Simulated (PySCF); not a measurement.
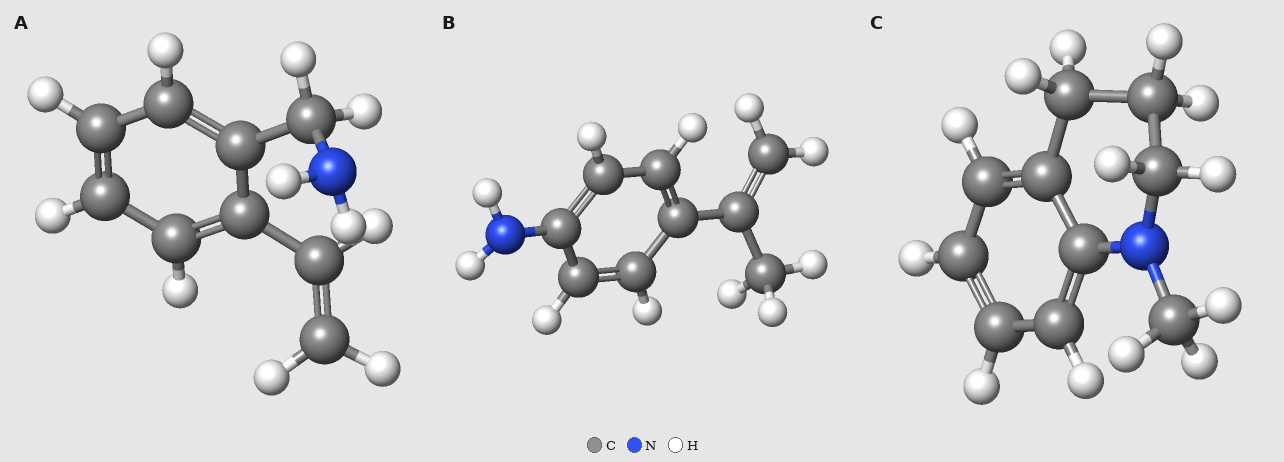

Source: calculation with PySCF.

Which panel belongs to which SMILES?
(1) C=Cc1ccccc1CN
(2) C=C(C)c1ccc(N)cc1
(3) CN1CCCc2ccccc21

Answer. A is (1), B is (2), C is (3).

Time and hardware: 3 timed runs behind this (inputs of 21 to 24 atoms) took 2.8 to 6.8 min of wall time each, on one thread (processor not recorded).
